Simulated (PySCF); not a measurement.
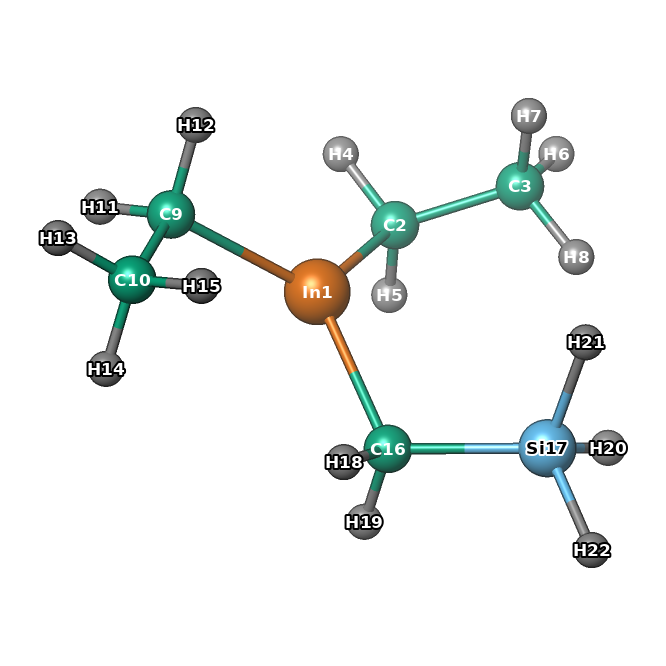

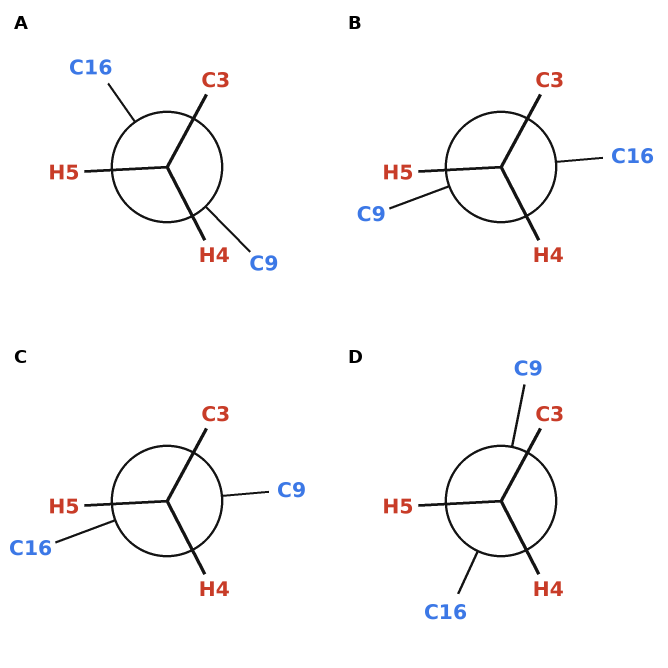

Atoms fade into the background with distance from the viewer. Bonds that would overlap in a projection are set slightly apart. The geometry was computed by an optimisation with PBE0-D3(BJ)/def2-SVP. No frequency run is at hand to confirm it as a minimum.

Question: Which Newman projection shows the view along C2–In1, with C2 in front?

Answer: A. The torsion angle C3–C2–In1–C9 is 116°, anticlinal.

Time and hardware: the PBE0-D3(BJ)/def2-SVP geometry optimisation behind this (22 atoms in its input) needed 27 min on one thread of AMD EPYC, with a peak memory of 0.84 GiB. The host was shared, so the time is rough.
